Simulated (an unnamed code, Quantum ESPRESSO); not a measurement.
# Complex bands of SrHfO3, cubic perovskite type, lattice constant set to 4.077 Å, part 4 of 4

Aim: how fast states decay in the gap of SrHfO3, cubic perovskite type, lattice constant set to 4.077 Å.

Quantum ESPRESSO 7.5; plane-wave DFT, LDA, JTH PAW pseudopotentials; cross-check by the unnamed code with PAW datasets.

So far. Step 2 (Self-consistent run): The run needed 11 iterations to bring the estimated error under 1e-09 Ry.

The structure was built from a prototype and need not be the compound's stable phase.

### Step 6. The same in the unnamed code

A second code with its own PAW datasets, on the same atoms.

Level of this step: plane-wave DFT, LDA, unnamed-code PAW (unnamed code).

Contents of input.yaml:

```yaml
crystal:
  lattice:
    - [4.077, 0.0, 0.0]
    - [0.0, 4.077, 0.0]
    - [0.0, 0.0, 4.077]
  atoms:
    - { symbol: Sr, position: [0.0, 0.0, 0.0] }
    - { symbol: O, position: [0.5, 0.5, 0.0] }
    - { symbol: Hf, position: [0.5, 0.5, 0.5] }
    - { symbol: O, position: [0.5, 0.0, 0.5] }
    - { symbol: O, position: [0.0, 0.5, 0.5] }
kpoints:
  mp_grid: { grid: [6, 6, 6] }
hamiltonian:
  xc: lda
scf:
  occupations: { method: fixed }
  convergence: { dr2_threshold: 1.0e-09 }
output:
  transmission:
    leads: [[0, 0]]
    kpoints: [[0, 0], [0.5, 0], [0.5, 0.5], [0.25, 0]]
    e_range: [-2.04, 4.93]
    de: 0.17
```

Run with:

```console
$ dft run input.yaml --threads 2 --pin off --max-ram 4096MiB --backend cpu --events-out ev --progress --plain --runs-dir out
```

Numbers of over 12 decimals in the logs are rounded to 6 here.

What it wrote:

```text
Engine: dft, x86_64-unknown-linux-gnu
Pseudopotentials: kind: paw
Pseudopotential: Sr, paw, valence charge 10, recommended cutoff 420 eV (normal), Sr.paw
Pseudopotential: O, paw, valence charge 6, recommended cutoff 420 eV (normal), O.paw
Pseudopotential: Hf, paw, valence charge 26, recommended cutoff 420 eV (normal), Hf.paw
Functional definition: SPW92
  exchange = slater_x
  correlation = pw_c
Crystal: 5 atoms, lattice volume = 67.768 Å³
Basis set: ecut = 420 eV, 1357 PW (Γ)
Bands: 33, of which v1, the nominal top of the filled ones, is band 27 counted from 1 (26 counted from 0)
Symmetry: 48 space group operations
Space group: Pm-3m (ITA 221), of the structure as read, at distance tolerance 4.1e-5 Å
k-points: 20 of 216
Non-local potential: Sr, projectors of the file, l = 0: 3, l = 1: 2, l = 2: 2
Non-local potential: O, projectors of the file, l = 0: 2, l = 1: 2, l = 2: 1
Non-local potential: Hf, projectors of the file, l = 0: 3, l = 1: 2, l = 2: 2, l = 3: 3
PAW form: soft (Blöchl's): semilocal exchange-correlation on the pseudo side does not see the compensation charge
PAW frozen core: Sr, regenerated for the run's functional, and the local potential with it (the file was generated under x = pbe(κ = 0.804, μ = 0.219515), c = pbe(β = 0.066725))
PAW frozen core: O, regenerated for the run's functional, and the local potential with it (the file was generated under x = pbe(κ = 0.804, μ = 0.219515), c = pbe(β = 0.066725))
PAW frozen core: Hf, regenerated for the run's functional, and the local potential with it (the file was generated under x = pbe(κ = 0.804, μ = 0.219515), c = pbe(β = 0.066725))
PAW one-centre angular grid: Sr, 110 points (default); XC on 64 Gauss nodes
PAW one-centre angular grid: O, 110 points (default); XC on 64 Gauss nodes
PAW one-centre angular grid: Hf, 590 points (default); XC on 64 Gauss nodes
Initial density: superposition of atomic densities (neutral atoms: chi_scale 0, normalization atom), corrected by the library's trained network
Initial wavefunctions: pseudopotential atomic-orbital guess
Functional: x = slater, c = lda
SCF iter   1: F=—  HF=-20596.569944 eV  |F-HF|=—  |Δ(HF+E_count)|=         —  Δρ=1.85e-2  dr2=2.14e-1  ethr=1.77e-3  ⟨swp⟩=5.2  Hψ=2432  notcnv=0  defer=53
preconditioner: auto → Resta (q_TF=auto, 2.627 Å⁻¹)  ε∞=4.5  [insulator: Δε(μ)=3.368 eV  Ē_g=16.969 eV  n_scr=18 (ndim 8)  ℏωp=31.9 eV  f_vac=0.015  ε∞_Penn≈4.5]
SCF iter   2: F=—  HF=-20596.519635 eV  |F-HF|=—  |Δ(HF+E_count)|=   5.03e-2  Δρ=5.20e-3  dr2=5.97e-3  ethr=3.96e-4  ⟨swp⟩=2.1  Hψ=1159  notcnv=0  defer=72
SCF iter   3: F=—  HF=-20596.517927 eV  |F-HF|=—  |Δ(HF+E_count)|=   1.71e-3  Δρ=2.28e-3  dr2=1.83e-3  ethr=1.11e-5  ⟨swp⟩=2.1  Hψ=1105  notcnv=0  defer=75
SCF iter   4: F=—  HF=-20596.517615 eV  |F-HF|=—  |Δ(HF+E_count)|=   3.12e-4  Δρ=9.04e-4  dr2=3.54e-4  ethr=3.40e-6  ⟨swp⟩=2.0  Hψ=1041  notcnv=0  defer=71
SCF iter   5: F=—  HF=-20596.517396 eV  |F-HF|=—  |Δ(HF+E_count)|=   2.19e-4  Δρ=1.86e-4  dr2=1.74e-5  ethr=6.55e-7  ⟨swp⟩=2.2  Hψ=1077  notcnv=0  defer=50
SCF iter   6: F=—  HF=-20596.517403 eV  |F-HF|=—  |Δ(HF+E_count)|=   7.44e-6  Δρ=4.49e-5  dr2=1.40e-6  ethr=3.21e-8  ⟨swp⟩=2.1  Hψ=1136  notcnv=0  defer=41
SCF iter   7: F=—  HF=-20596.517392 eV  |F-HF|=—  |Δ(HF+E_count)|=   1.17e-5  Δρ=1.12e-5  dr2=1.22e-7  ethr=2.59e-9  ⟨swp⟩=2.0  Hψ=937  notcnv=0  defer=39
SCF iter   8: F=—  HF=-20596.517392 eV  |F-HF|=—  |Δ(HF+E_count)|=   2.91e-8  Δρ=2.28e-6  dr2=6.32e-9  ethr=2.27e-10  ⟨swp⟩=2.0  Hψ=967  notcnv=0  defer=39
SCF iter   9: F=-20596.517392 eV  HF=-20596.517392 eV  |F-HF|=5.20e-10  |Δ(HF+E_count)|=   3.12e-9  Δρ=7.25e-7  dr2=5.00e-10  ethr=1.85e-12  ⟨swp⟩=10.8  Hψ=2834  notcnv=0
SCF 1 converged in 9 iterations: F = -20596.517392 eV  dr2 = 5.00e-10
  greatest PAW one-centre occupation: 0.998 electrons in one spin orbital (limit 2), on the Hf atom at site 2 (counted from 0), in its partial waves of l = 3
transmission: 7 of 28 steps passed
transmission: 14 of 28 steps passed
transmission: 21 of 28 steps passed
transmission: 28 of 28 steps passed
SCF converged after 9 iterations
Free energy (F): -20596.517392 eV
Harris-Foulkes:  -20596.517392 eV  (|F-HF|=5.20e-10)
Internal energy: -20596.517392 eV  (E = F + TS)
E sigma→0 (E₀):  -20596.517392 eV
Fermi energy:    10.981372 eV
--- Per-component energies (eV) ---
  E_band       = -113.669095
  E_kinetic    = 1194.119950
  E_local      = -8194.466840  (includes V_loc(G=0)·N_el)
  E_nonlocal   = -874.507459
  E_hartree    = 3607.206644
  E_xc         = -688.892080
  E_vxc        = -711.011409  (∫ρ·V_xc dr)
  E_paw        = -9726.170423  (= ΣΔE_a)
  E_vpaw       = 1257.774833  (= ΣTr[D̂ρ^β])
  E_aug_tail   = 0.007588  (compensation charges beyond the density's cutoff)
  E_ewald      = -5916.856915
  E_core_change = 3.042142  (= ΣΔE_core)
  E_smearing   = -0.000000  (= −TS)
  E_closure    = 0.000000  (closes the sum)
  Σ components = -20596.517392   (vs F -20596.517392, Δ=0.00e0)
--- Band table (eV; the first three rows and the last of 20) ---
  k-point 0: bands = [... 23 lower, 9.9723, 10.8413, 10.8413, 10.8413, 14.6691, 14.6691, 14.6691, 15.6580, ... 2 higher]
  k-point 1: bands = [... 23 lower, 9.7724, 9.9918, 10.7579, 10.7579, 14.7914, 15.3545, 15.3545, 16.2080, ... 2 higher]
  k-point 2: bands = [... 23 lower, 9.1832, 9.4218, 10.6684, 10.6684, 15.0819, 16.7655, 16.7655, 17.0434, ... 2 higher]
  k-point 19: bands = [... 23 lower, 7.3797, 10.9814, 10.9814, 10.9814, 17.2462, 17.2462, 17.2462, 19.3647, ... 2 higher]
--- Transmission ---
  basis      : 145 plane waves across, 7 finite elements along
  points     : 4, as listed
  energies   : 42 from -2.040000 to 4.930000 eV about the Fermi level, 0.170000 eV apart; the leads are filled to 1.843866 eV, and channels, transmission and decay are at 1.870000 eV
  crystal 0  : Sr1O3Hf1, at the sites [0, 0], period 4.0770 Å: whole cells are its period
    offset         : up to 0.0000 Å between an atom of the period and one for which it stands
    channels       : 0.000000e0 a spin
    conductance    : none, the energies end too early or step too widely for 300 K: set another output.transmission.e_range or a lower de, or, where they end at an eighth of basis.ecutwfc, a higher one
    slowest decay  : 0.2771 /Å at (0.0000, 0.0000)
```

Wall time 13 s (2 threads of AMD EPYC 9R45, shared host); peak memory 0.51 GiB; 17 s of CPU time.

Read from the output:

| Quantity | Value |
| --- | --- |
| free energy | -20596.5174 eV |
| gap by band count | 3.688 eV |
| symmetry operations | 48 |
| slowest decay at the grid energy nearest mid-gap | 0.2771 Å⁻¹ |
| peak of the smallest κ at the zone centre | 0.2906 Å⁻¹ |
| energy of the peak at the zone centre | 2.38 eV |
| peak of the smallest κ at (1/2, 0) | 0.3306 Å⁻¹ |
| peak of the smallest κ at (1/4, 0) | 0.3168 Å⁻¹ |
| valence top, on the run's zero | 10.98 eV |

K across = (0, 0) in the cell's reciprocal vectors; values within 0.0025 1/Å of each other count once, columns are sorted by size at each energy, a dash where no further value was kept. Im kz of the slowest decaying states against energy, zero at the highest filled level of the SCF mesh:

| energy (eV) | decay 1 (Å⁻¹) | decay 2 (Å⁻¹) | decay 3 (Å⁻¹) |
| --- | --- | --- | --- |
| -2.040 | 0.342 | 0.936 | 1.39 |
| -1.530 | 0.280 | 0.586 | 0.906 |
| -1.020 | 0.381 | 0.875 | 0.926 |
| -0.510 | 0.309 | 0.328 | 0.438 |
| 0.000 | 0.0909 | 0.219 | 0.414 |
| 0.510 | 0.184 | 0.316 | 0.457 |
| 1.020 | 0.232 | 0.337 | 0.477 |
| 1.530 | 0.263 | 0.334 | 0.482 |
| 2.040 | 0.283 | 0.315 | 0.475 |
| 2.550 | 0.278 | 0.293 | 0.457 |
| 3.060 | 0.218 | 0.292 | 0.427 |
| 3.570 | 0.0990 | 0.242 | 0.273 |
| 4.080 | 0.221 | 0.319 | 0.354 |
| 4.420 | 0.152 | 0.193 | 0.257 |

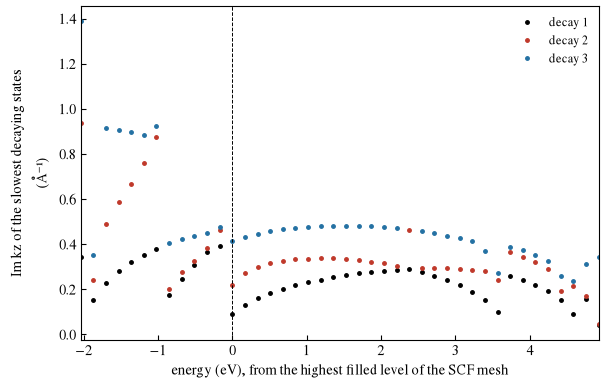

Im kz of the slowest decaying states against energy.

K across = (0, 0) in the cell's reciprocal vectors. Re kz of states that move upwards against energy, zero at the highest filled level of the SCF mesh:

| energy (eV) | channel 1 (Å⁻¹) | channel 2 (Å⁻¹) | channel 3 (Å⁻¹) | channel 4 (Å⁻¹) | channel 5 (Å⁻¹) | channel 6 (Å⁻¹) |
| --- | --- | --- | --- | --- | --- | --- |
| -2.04 | -0.715 | -0.715 | -0.544 | -0.200 | -0.200 | -0.0766 |
| -1.02 | -0.263 | -0.0524 | -0.0450 | -0.0450 | - | - |
| 0.00 | - | - | - | - | - | - |
| 1.02 | - | - | - | - | - | - |
| 2.04 | - | - | - | - | - | - |
| 3.06 | - | - | - | - | - | - |
| 4.08 | 0.189 | 0.189 | 0.496 | - | - | - |

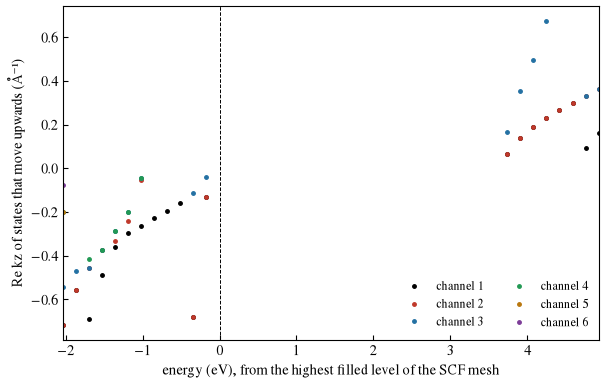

Re kz of states that move upwards, plotted against energy.

K across = (1/2, 0) in the cell's reciprocal vectors; values within 0.0025 1/Å of each other count once, columns are sorted by size at each energy, a dash where no further value was kept. Im kz of the slowest decaying states against energy, zero at the highest filled level of the SCF mesh:

| energy (eV) | decay 1 (Å⁻¹) | decay 2 (Å⁻¹) | decay 3 (Å⁻¹) |
| --- | --- | --- | --- |
| -2.04 | 0.0895 | 0.0960 | 0.219 |
| -1.53 | 0.246 | 0.474 | 0.554 |
| -1.02 | 0.390 | 0.569 | 0.626 |
| -0.51 | 0.534 | 0.624 | 0.779 |
| 0.00 | 0.146 | 0.167 | 0.265 |
| 0.17 | 0.175 | 0.302 | 0.315 |
| 0.68 | 0.233 | 0.358 | 0.570 |
| 1.19 | 0.271 | 0.376 | 0.594 |
| 1.70 | 0.297 | 0.376 | 0.603 |
| 2.21 | 0.317 | 0.361 | 0.601 |
| 2.72 | 0.331 | 0.591 | 0.677 |
| 3.40 | 0.267 | 0.342 | 0.566 |
| 3.91 | 0.182 | 0.346 | 0.538 |
| 4.42 | 0.347 | 0.500 | 0.607 |
| 4.93 | 0.344 | 0.450 | 0.556 |

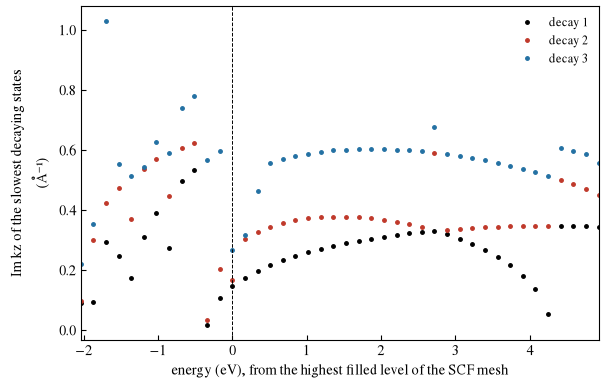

Im kz of the slowest decaying states, plotted against energy.

K across = (1/2, 1/2) in the cell's reciprocal vectors; values within 0.0025 1/Å of each other count once, columns are sorted by size at each energy, a dash where no further value was kept. Im kz of the slowest decaying states against energy, zero at the highest filled level of the SCF mesh:

| energy (eV) | decay 1 (Å⁻¹) | decay 2 (Å⁻¹) | decay 3 (Å⁻¹) |
| --- | --- | --- | --- |
| -2.040 | 0.167 | 0.542 | 1.04 |
| -1.530 | 0.0923 | 0.591 | 1.05 |
| -1.020 | 0.627 | 1.03 | 1.05 |
| -0.510 | 0.125 | 0.655 | 0.821 |
| 0.000 | 0.0182 | 0.0646 | 0.203 |
| 0.510 | 0.250 | 0.322 | 0.690 |
| 1.020 | 0.284 | 0.431 | 0.700 |
| 1.530 | 0.309 | 0.499 | 0.706 |
| 2.040 | 0.328 | 0.540 | 0.707 |
| 2.550 | 0.342 | 0.561 | 0.704 |
| 3.060 | 0.351 | 0.566 | 0.698 |
| 3.570 | 0.357 | 0.555 | 0.686 |
| 4.080 | 0.360 | 0.530 | 0.671 |
| 4.420 | 0.360 | 0.505 | 0.658 |

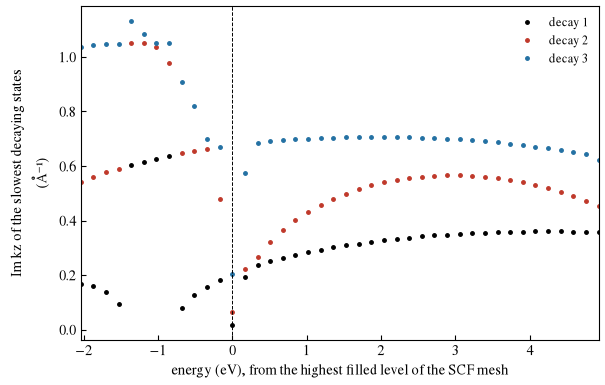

Im kz of the slowest decaying states, plotted against energy.

K across = (1/4, 0) in the cell's reciprocal vectors; values within 0.0025 1/Å of each other count once, columns are sorted by size at each energy, a dash where no further value was kept. The Im kz of the slowest decaying states by energy, zero at the highest filled level of the SCF mesh:

| energy (eV) | decay 1 (Å⁻¹) | decay 2 (Å⁻¹) | decay 3 (Å⁻¹) |
| --- | --- | --- | --- |
| -2.04 | 0.0797 | 0.232 | 0.547 |
| -1.53 | 0.0804 | 0.0922 | 0.369 |
| -1.02 | 0.403 | 0.418 | 0.564 |
| -0.51 | 0.237 | 0.547 | 0.564 |
| 0.00 | 0.133 | 0.248 | 0.423 |
| 0.17 | 0.164 | 0.289 | 0.444 |
| 0.68 | 0.226 | 0.343 | 0.481 |
| 1.19 | 0.265 | 0.358 | 0.496 |
| 1.70 | 0.292 | 0.353 | 0.497 |
| 2.21 | 0.312 | 0.333 | 0.487 |
| 2.72 | 0.296 | 0.325 | 0.467 |
| 3.40 | 0.211 | 0.336 | 0.423 |
| 3.91 | 0.0567 | 0.338 | 0.372 |
| 4.42 | 0.297 | 0.335 | 0.456 |
| 4.93 | 0.151 | 0.284 | 0.320 |

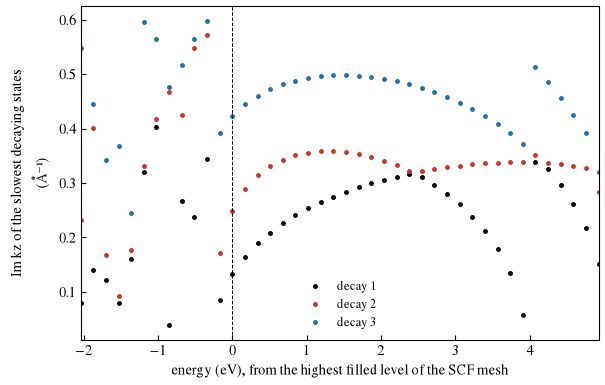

Im kz of the slowest decaying states, plotted against energy.

### Step 7. Worked from the printed numbers

T falls as exp(−2κd). With κ = 0.280 1/Å, 10 Å of barrier pass exp(−2 × 0.280 × 10) = 0.0037 of that channel, interfaces aside.

### Step 8. Results

| Property | Result |
| --- | --- |
| gap on the SCF mesh | 3.65 eV |
| smallest κ at mid-gap among the four k points, at the zone centre | 0.280 Å⁻¹ |
| peak of the smallest κ in the stop band at the zone centre | 0.291 Å⁻¹ |
| peak of the smallest κ in the stop band at (1/2, 0) | 0.330 Å⁻¹ |
| peak of the smallest κ in the stop band at (1/4, 0) | 0.321 Å⁻¹ |
| energy of the peak at the zone centre, over the highest filled level | 2.21 eV |
| peak at the zone centre by the unnamed code | 0.291 Å⁻¹ |

**Reading.** With a gap of 3.65 eV on the mesh, the smallest κ at mid-gap among the four k points, at the zone centre is 0.280 Å⁻¹ (LDA, JTH PAW). For a barrier with the Fermi level at mid-gap the slowest state found, at the zone centre, loses a factor of ten in probability every 4.1 Å or so. Stop bands away from the zone centre are mostly wider than the gap, so their peaks can lie above the conduction bottom. At the zone centre pwcond's peak is 0.291 and the unnamed code's 0.291 1/Å, 0 % apart. A semilocal gap is too small, often by a third to a half and by more in narrow-gap crystals, so real barriers decay faster. Spin-orbit coupling is left out; depending on the atoms that carry the levels of interest, it can split and shift them by tenths of an eV to an eV or more.

[Logs are printed without paths, hosts, clocks, repeated set-up lines and the standing remarks that a program may print on its own settings, such as how far it seeks lower states.]

[Hosts, paths, dates, database ids (printed as entryN), source tags and the programs' standing remarks are cut or masked in the printed files.]

[Maps of the electrostatic potential energy from the unnamed code leave out the sawtooth potential of an applied field or a dipole correction, so their vacuum need not be flat; planar profiles and work functions include it.]
